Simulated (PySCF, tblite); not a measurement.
**C₅H₁₀GeO₃: geometry, infrared bands and NMR shifts**

Wanted: the infrared bands and NMR shifts of C₅H₁₀GeO₃ (`CC(=O)O[C@H]1OC[CH2][GeH2]1`), by calculation.

Computed with tblite 0.8.0 and PySCF 2.14.0, with density-fitted response routines of our own, on a single molecule in the gas phase. Atoms are numbered from 0 throughout.

### Step 1. The starting structure

19 atoms, charge 0, multiplicity 1; geometry from: force field or distance geometry start.

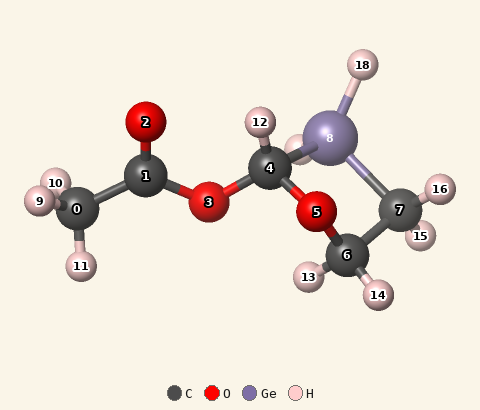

The starting geometry (carbon dark grey, oxygen red, germanium purple, hydrogen pink), atoms numbered.

### Step 2. Geometry optimisation with GFN2-xTB

The job: settings as JSON, then the geometry in Å.

```
{"job": {"kind": "relax", "xc": "GFN2-xTB", "basis": "xTB"}, "charge": 0, "multiplicity": 1}
C      3.401500    -0.440300     0.492600
C      2.207000     0.240000    -0.120300
O      2.368300     1.244400    -0.860700
O      0.920000    -0.206700     0.116500
C     -0.133700     0.486300    -0.483500
O     -0.943100    -0.325300    -1.282000
C     -1.711600    -1.113000    -0.447900
C     -2.794000    -0.190000     0.133700
Ge    -1.477500     1.139000     0.756400
H      4.253600    -0.343600    -0.215500
H      3.692200     0.046800     1.437700
H      3.260600    -1.535200     0.619200
H      0.189200     1.335200    -1.093700
H     -1.114400    -1.543700     0.388600
H     -2.246600    -1.860700    -1.050500
H     -3.339900    -0.638600     0.974400
H     -3.414700     0.224400    -0.683500
H     -1.136000     0.928000     2.224200
H     -1.990700     2.562400     0.426700
```

The run is started by

```console
$ OMP_NUM_THREADS=1 python probes_run.py task.json out
```

This one command runs all jobs of the session in turn.

Log:

```text
step      E/eV     max force
  0    -813.56354    3.899
  1    -813.80580    4.351
  2    -813.98547    0.744
  3    -814.05213    0.751
  4    -814.12030    0.600
  5    -814.15017    0.476
  6    -814.19430    0.411
  7    -814.21954    0.327
  8    -814.24164    0.296
  9    -814.25750    0.265
 10    -814.27146    0.251
 11    -814.28300    0.233
 12    -814.29257    0.209
 13    -814.29966    0.175
 14    -814.30466    0.144
 15    -814.30845    0.134
 16    -814.31178    0.120
 17    -814.31478    0.129
 18    -814.31726    0.104
 19    -814.31910    0.086
 20    -814.32058    0.087
 21    -814.32195    0.080
 22    -814.32329    0.080
 23    -814.32463    0.081
 24    -814.32590    0.090
 25    -814.32708    0.082
 26    -814.32822    0.076
 27    -814.32930    0.070
 28    -814.33041    0.084
 29    -814.33164    0.087
 30    -814.33312    0.100
 31    -814.33491    0.099
 32    -814.33700    0.102
 33    -814.33930    0.101
 34    -814.34178    0.118
 35    -814.34436    0.142
 36    -814.34687    0.117
 37    -814.34913    0.099
 38    -814.35118    0.093
 39    -814.35321    0.130
 40    -814.35534    0.133
 41    -814.35733    0.110
 42    -814.35893    0.101
 43    -814.36021    0.083
 44    -814.36130    0.109
 45    -814.36221    0.086
 46    -814.36298    0.059
 47    -814.36366    0.058
 48    -814.36436    0.087
 49    -814.36506    0.097
 50    -814.36567    0.063
 51    -814.36615    0.049
 52    -814.36652    0.043
 53    -814.36685    0.064
 54    -814.36717    0.056
 55    -814.36758    0.047
 56    -814.36797    0.057
 57    -814.36844    0.045
 58    -814.36878    0.037
 59    -814.36901    0.035
 60    -814.36920    0.032
 61    -814.36941    0.032
 62    -814.36963    0.037
 63    -814.36984    0.036
 64    -814.37007    0.033
 65    -814.37036    0.049
 66    -814.37075    0.058
 67    -814.37115    0.049
 68    -814.37148    0.039
 69    -814.37176    0.037
 70    -814.37207    0.045
 71    -814.37245    0.050
 72    -814.37287    0.049
 73    -814.37327    0.053
 74    -814.37366    0.052
 75    -814.37408    0.060
 76    -814.37449    0.064
 77    -814.37483    0.040
 78    -814.37502    0.063
 79    -814.37523    0.035
 80    -814.37540    0.033
 81    -814.37568    0.028
 82    -814.37580    0.028
 83    -814.37598    0.030
 84    -814.37613    0.035
 85    -814.37635    0.036
 86    -814.37661    0.044
 87    -814.37688    0.033
 88    -814.37711    0.036
 89    -814.37735    0.040
 90    -814.37766    0.058
 91    -814.37820    0.073
 92    -814.37895    0.086
 93    -814.38003    0.099
 94    -814.38079    0.144
 95    -814.38198    0.067
 96    -814.38258    0.060
 97    -814.38361    0.074
 98    -814.38424    0.070
 99    -814.38512    0.065
100    -814.38564    0.043
101    -814.38595    0.085
102    -814.38594    0.131
103    -814.38631    0.037
104    -814.38649    0.057
105    -814.38672    0.055
106    -814.38685    0.049
107    -814.38694    0.020
108    -814.38703    0.018
109    -814.38712    0.025
110    -814.38720    0.017
111    -814.38724    0.013
112    -814.38726    0.014
113    -814.38729    0.016
114    -814.38731    0.013
115    -814.38733    0.007
```

Relaxation path: (not every step is listed)

| step | energy from step 0 (eV) | largest force (eV/Å) |
| --- | --- | --- |
| 0 | 0.0000 | 3.8986 |
| 1 | -0.2423 | 4.3512 |
| 2 | -0.4219 | 0.7439 |
| 3 | -0.4886 | 0.7510 |
| 4 | -0.5568 | 0.6000 |
| 5 | -0.5866 | 0.4765 |
| 6 | -0.6308 | 0.4105 |
| 7 | -0.6560 | 0.3270 |
| 8 | -0.6781 | 0.2958 |
| 18 | -0.7537 | 0.1040 |
| 28 | -0.7669 | 0.0842 |
| 38 | -0.7876 | 0.0928 |
| 48 | -0.8008 | 0.0866 |
| 58 | -0.8052 | 0.0368 |
| 68 | -0.8079 | 0.0389 |
| 78 | -0.8115 | 0.0628 |
| 88 | -0.8136 | 0.0362 |
| 98 | -0.8207 | 0.0702 |
| 108 | -0.8235 | 0.0182 |
| 110 | -0.8237 | 0.0165 |
| 111 | -0.8237 | 0.0132 |
| 112 | -0.8237 | 0.0139 |
| 113 | -0.8238 | 0.0162 |
| 114 | -0.8238 | 0.0131 |
| 115 | -0.8238 | 0.0071 |

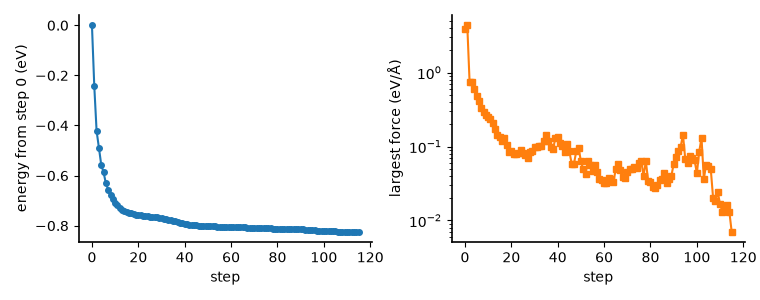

Energy and largest force along the relaxation.

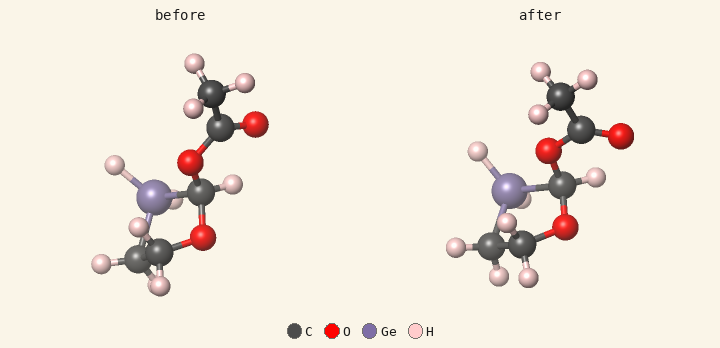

The geometry before (left) and after (right).

Distances of close pairs at the start and the end, largest changes first:

```csv
bond,before (Å),after (Å),change (Å)
C1–O2,1.258,1.198,-0.061
C4–Ge8,1.941,2.001,+0.060
Ge8–H18,1.549,1.503,-0.046
O5–C6,1.381,1.418,+0.038
C1–O3,1.383,1.347,-0.036
O3–C4,1.397,1.432,+0.036
C0–H9,1.112,1.085,-0.027
C0–H11,1.111,1.087,-0.024
```

The final coordinates are the input of the step that follows.

### Step 3. Vibrational analysis with GFN2-xTB

The job: settings as JSON, then the geometry in Å.

```
{"job": {"kind": "ir", "xc": "GFN2-xTB", "basis": "xTB"}, "charge": 0, "multiplicity": 1}
C      3.110549    -0.528321     0.567705
C      2.136934     0.170232    -0.344654
O      2.397661     0.638433    -1.415722
O      0.917028     0.226180     0.223663
C     -0.149652     0.801861    -0.539384
O     -0.769498    -0.143706    -1.339211
C     -1.523031    -1.066127    -0.569064
C     -2.536985    -0.329819     0.313596
Ge    -1.522887     1.293635     0.830423
H      4.089134    -0.560129     0.099271
H      3.165891     0.005433     1.513346
H      2.760291    -1.538299     0.766800
H      0.254572     1.562661    -1.208765
H     -0.844019    -1.660495     0.054748
H     -2.006005    -1.723688    -1.293019
H     -2.856661    -0.958223     1.141305
H     -3.415057    -0.058818    -0.272409
H     -0.957970     1.298976     2.221994
H     -2.260100     2.579465     0.581802
```

Log:

```text
mode    cm-1     km/mol
  1     -28.1      1.03
  2      37.5      1.32
  3      71.1      2.55
  4      88.5      0.54
  5     143.9      1.22
  6     204.2      7.77
  7     236.8      4.39
  8     326.6     23.85
  9     361.1      5.70
 10     414.5     25.59
 11     487.7     31.60
 12     529.1     22.55
 13     538.2     17.45
 14     570.2    141.09
 15     588.4     14.60
 16     620.3     40.96
 17     650.8     10.37
 18     737.4     23.64
 19     781.3     50.49
 20     807.9    196.84
 21     910.6      9.04
 22     920.6     47.32
 23     954.0     33.55
 24     960.0     87.72
 25     996.1    119.26
 26    1005.6     36.59
 27    1008.9     42.54
 28    1062.5     71.69
 29    1126.6     24.08
 30    1150.0     31.65
 31    1175.6    390.84
 32    1199.7     18.01
 33    1242.4     10.73
 34    1295.8      5.81
 35    1321.0     10.15
 36    1364.4     40.32
 37    1438.6      3.69
 38    1443.3     14.28
 39    1445.1     11.75
 40    1473.4      0.76
 41    1799.8    444.92
 42    1952.6    210.40
 43    2028.6    491.73
 44    2902.3     41.08
 45    2965.7     13.43
 46    2977.4     23.25
 47    2990.4     35.23
 48    3006.7     18.68
 49    3034.5      5.56
 50    3039.9      3.00
 51    3069.4      8.62
```

Which atoms move in the most intense modes:

| cm⁻¹ | km/mol | atoms |
| --- | --- | --- |
| 570 | 141.1 | H17 59 %, H18 21 % |
| 808 | 196.8 | H17 47 %, H18 47 % |
| 960 | 87.7 | O3 25 %, C4 14 % |
| 996 | 119.3 | H11 19 %, C0 19 %, H9 15 %, C1 11 % |
| 1176 | 390.8 | C1 59 %, H9 13 %, O3 11 % |
| 1800 | 444.9 | C1 63 %, O2 36 % |
| 1953 | 210.4 | H18 54 %, H17 45 % |
| 2029 | 491.7 | H17 54 %, H18 44 % |

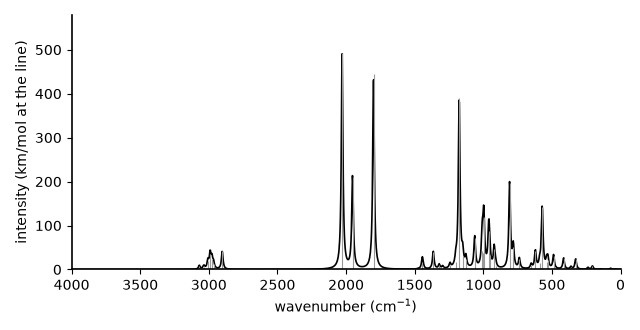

The infrared spectrum from these modes, unscaled. Lines are broadened to a width of 14 cm⁻¹ (Lorentzian).

### Step 4. Shielding tensors: PBE0/pcSseg-1

Settings changed since step 3:

```diff
@@ -1,2 +1,2 @@
-{"job": {"kind": "ir", "xc": "GFN2-xTB", "basis": "xTB"}, "charge": 0, "multiplicity": 1}
+{"job": {"kind": "nmr", "xc": "PBE0", "basis": "pcSseg-1"}, "charge": 0, "multiplicity": 1}
 C      3.110549    -0.528321     0.567705
```

With the program's defaults for keys left out, this is: GIAO PBE0/pcSseg-1 NMR shielding, non-relativistic, gas phase.

Log:

```text
coarse grid: 73576 points
cycle   1  E = -2497.9926031366  dE =  7.765e-01  |g| = 1.316e+00  |ddm| = 4.026e+00
cycle   2  E = -2497.5793790636  dE =  4.132e-01  |g| = 1.965e+00  |ddm| = 2.010e+00
cycle   3  E = -2498.1927616605  dE = -6.134e-01  |g| = 4.275e-01  |ddm| = 1.526e+00
cycle   4  E = -2498.2230828390  dE = -3.032e-02  |g| = 1.235e-01  |ddm| = 3.177e-01
cycle   5  E = -2498.2253791584  dE = -2.296e-03  |g| = 3.557e-02  |ddm| = 8.268e-02
cycle   6  E = -2498.2255833461  dE = -2.042e-04  |g| = 7.314e-03  |ddm| = 2.384e-02
cycle   7  E = -2498.2255919930  dE = -8.647e-06  |g| = 1.656e-03  |ddm| = 6.807e-03
final grid: 156424 points
cycle   8  E = -2498.2256548500  dE =  3.633e-07  |g| = 2.324e-03  |ddm| = 4.051e-03
cycle   9  E = -2498.2256533376  dE =  1.512e-06  |g| = 3.703e-03  |ddm| = 4.319e-03
cycle  10  E = -2498.2256559003  dE = -2.563e-06  |g| = 5.449e-04  |ddm| = 2.552e-03
cycle  11  E = -2498.2256559602  dE = -5.983e-08  |g| = 6.831e-05  |ddm| = 4.105e-04
cycle  12  E = -2498.2256559610  dE = -8.558e-10  |g| = 1.517e-05  |ddm| = 5.201e-05
converged SCF energy = -2498.2256559610

GIAO shielding tensors (ppm)
atom      isotropic    diamagn.    paramagn.     s11        s22        s33       span
  0 C      163.523     248.356     -84.833    140.769    155.584    194.214     53.444
  1 C       11.433     248.365    -236.932    -93.742     57.071     70.970    164.712
  2 O     -115.249     402.453    -517.702   -412.147   -232.692    299.093    711.240
  3 O       96.027     406.460    -310.433    -97.887    167.283    218.684    316.571
  4 C       93.147     248.985    -155.838     54.922     99.131    125.389     70.467
  5 O      207.809     399.340    -191.531    128.632    226.602    268.194    139.562
  6 C      117.519     246.861    -129.342     71.532    116.669    164.355     92.823
  7 C      173.404     253.652     -80.248    152.688    172.153    195.372     42.684
  8 Ge    1453.807    2755.139   -1301.332   1356.826   1450.973   1553.623    196.797
  9 H       29.858      26.235       3.622     25.529     27.974     36.070     10.542
 10 H       29.541      28.524       1.017     25.495     29.188     33.938      8.443
 11 H       29.558      29.718      -0.160     25.388     29.527     33.758      8.369
 12 H       24.841      32.623      -7.782     21.826     24.289     28.408      6.582
 13 H       27.945      32.685      -4.740     22.366     27.477     33.993     11.627
 14 H       27.336      29.970      -2.634     21.656     26.560     33.791     12.135
 15 H       30.477      30.208       0.269     25.767     26.955     38.709     12.942
 16 H       30.484      29.715       0.769     24.575     27.348     39.528     14.953
 17 H       27.503      29.493      -1.990     20.730     22.493     39.286     18.556
 18 H       27.480      29.158      -1.678     21.007     21.396     40.038     19.031
```

It took 90 s on 1 thread of Arm Neoverse N1, shared host; peak memory 1 GiB.

The references, computed at this level on geometries of the same kind, shield at (ppm): 1H TMS 31.72, 13C TMS 186.9, 17O H2O 336.1, 73Ge GeMe4 1331. Their shielding less the atom's gives the shift. The references are single molecules in the gas phase, so shifts against H2O, NH3, PH3, H3PO4 or CFCl3 are not on the usual liquid scales and can be off by tens of ppm. Atoms listed in one row are averaged.

```
       atoms                                                  environment  σ (ppm)  δ (ppm)
          C1                                        ester carbonyl carbon     11.4    175.5
          C4                               sp3 carbon bearing two oxygens     93.1     93.8
          C6                                          sp3 CH2 bonded to O    117.5     69.4
          C0                                methyl carbon α to a carbonyl    163.5     23.4
          C7                                         sp3 CH2 bonded to Ge    173.4     13.5
         H12                hydrogen on an sp3 carbon bearing two oxygens    24.84     6.88
         H14                           hydrogen on an sp3 CH2 bonded to O    27.34     4.38
         H18  hydrogen on a germanium bonded to 2 C, in a 5-membered ring    27.48     4.24
         H17  hydrogen on a germanium bonded to 2 C, in a 5-membered ring    27.50     4.21
         H13                           hydrogen on an sp3 CH2 bonded to O    27.95     3.77
H9, H10, H11                  hydrogen on a methyl carbon α to a carbonyl    29.65     2.07
         H15                          hydrogen on an sp3 CH2 bonded to Ge    30.48     1.24
         H16                          hydrogen on an sp3 CH2 bonded to Ge    30.48     1.23
          O2                                        ester carbonyl oxygen   -115.2    451.3
          O3                                          ester alkoxy oxygen     96.0    240.1
          O5                                                 ether oxygen    207.8    128.3
         Ge8           germanium bonded to 2 C, 2 H, in a 5-membered ring     1454     -123
```

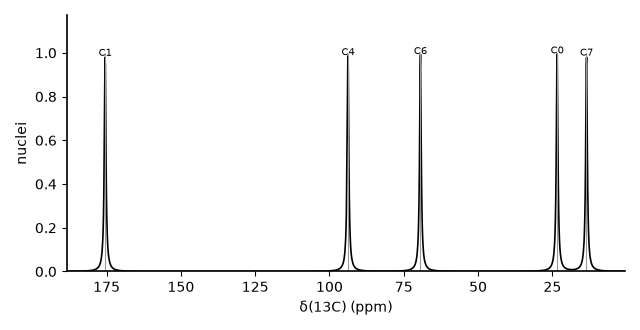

13C lines at the computed shifts, without couplings. Lines are broadened to a width of 0.65 ppm (Lorentzian).

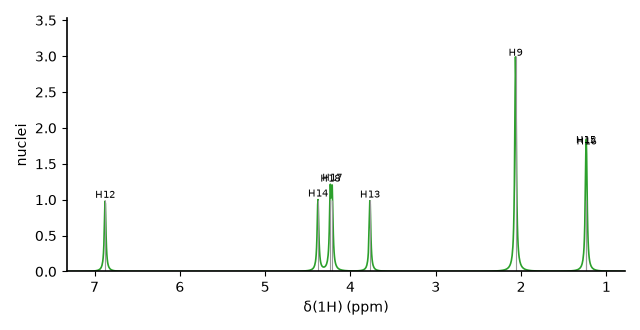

1H lines at the computed shifts, without couplings. Lines are broadened to a width of 0.02 ppm (Lorentzian).

The run also stored atomic charges by several schemes (e):

| atoms | Mulliken | IAO | Hirshfeld | ESP fit |
| --- | --- | --- | --- | --- |
| C0 | -0.24 | -0.48 | -0.12 | -0.64 |
| C1 | 0.38 | 0.53 | 0.22 | 0.85 |
| O2 | -0.40 | -0.45 | -0.25 | -0.55 |
| O3 | -0.48 | -0.38 | -0.11 | -0.43 |
| C4 | 0.06 | 0.02 | 0.02 | 0.12 |
| O5 | -0.47 | -0.37 | -0.14 | -0.35 |
| C6 | 0.08 | -0.06 | -0.01 | 0.18 |
| C7 | -0.51 | -0.52 | -0.16 | -0.30 |
| Ge8 | 0.49 | 0.59 | 0.32 | 0.32 |

Mulliken charges:

C0 -0.24; C1 0.38; O2 -0.40; O3 -0.48; C4 0.06; O5 -0.47; C6 0.08; C7 -0.51; Ge8 0.49; H9 0.14; H10 0.14; H11 0.14; H12 0.14; H13 0.11; H14 0.13; H15 0.14; H16 0.15; H17 -0.01; H18 -0.01

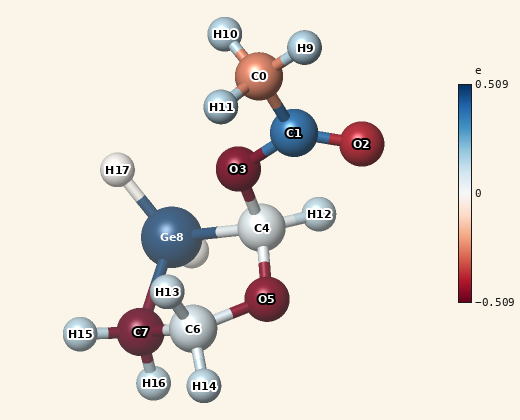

Mulliken charges, as colours on the atoms.

Mayer bond orders: C0–C1 1.01, C1–O2 1.98, C1–O3 1.05, O3–C4 0.77, C4–O5 0.98, O5–C6 0.90, C6–C7 1.00, C7–Ge8 0.97, Ge8–C4 0.83.

Ring of atoms C4, O5, C6, C7, Ge8: NICS(0) -6.7, NICS(1) -4.0, NICS(1)zz -5.2 ppm (means of both faces).

### Step 5. What came out

```
                                                              quantity                                               value
                             strongest single infrared mode (GFN2-xTB)                               2029 cm⁻¹, 492 km/mol
                                          zero-point energy (GFN2-xTB)                                       87.9 kcal/mol
                                13C shifts against TMS (PBE0/pcSseg-1)                   175.5, 93.8, 69.4, 23.4, 13.5 ppm
1H shifts against TMS (PBE0/pcSseg-1, means over atoms taken as alike)  6.88, 4.38, 4.24, 4.21, 3.77, 2.07, 1.24, 1.23 ppm
                                17O shifts against H2O (PBE0/pcSseg-1)                             451.3, 240.1, 128.3 ppm
                             73Ge shifts against GeMe4 (PBE0/pcSseg-1)                                            -123 ppm
```

What this shows: Relaxing lowered the energy by 0.824 eV in 115 steps; the close pair that moved most is C1–O2, from 1.258 to 1.198 Å. The lowest mode is imaginary (28i cm⁻¹), so the xTB geometry is not a minimum. The strongest single mode, at 2029 cm⁻¹, moves mainly H17 and H18. GFN2-xTB is a fitted tight-binding method: band positions and strengths are rough. Its intensities can rank the bands wrongly. The most deshielded carbon is C1 (ester carbonyl carbon), at 175.5 ppm: it is a carbonyl in resonance with an O or N lone pair, the region of acids, esters and amides. H12 (hydrogen on an sp3 carbon bearing two oxygens) lies farthest downfield among hydrogen, at 6.88 ppm; its carbon carries O, which withdraws density. At PBE0/pcSseg-1: The largest span, 711 ppm, is at O2, where the paramagnetic term is -518 ppm. Spin-orbit coupling is left out, which matters for shieldings and couplings at and beside the heavy atoms.
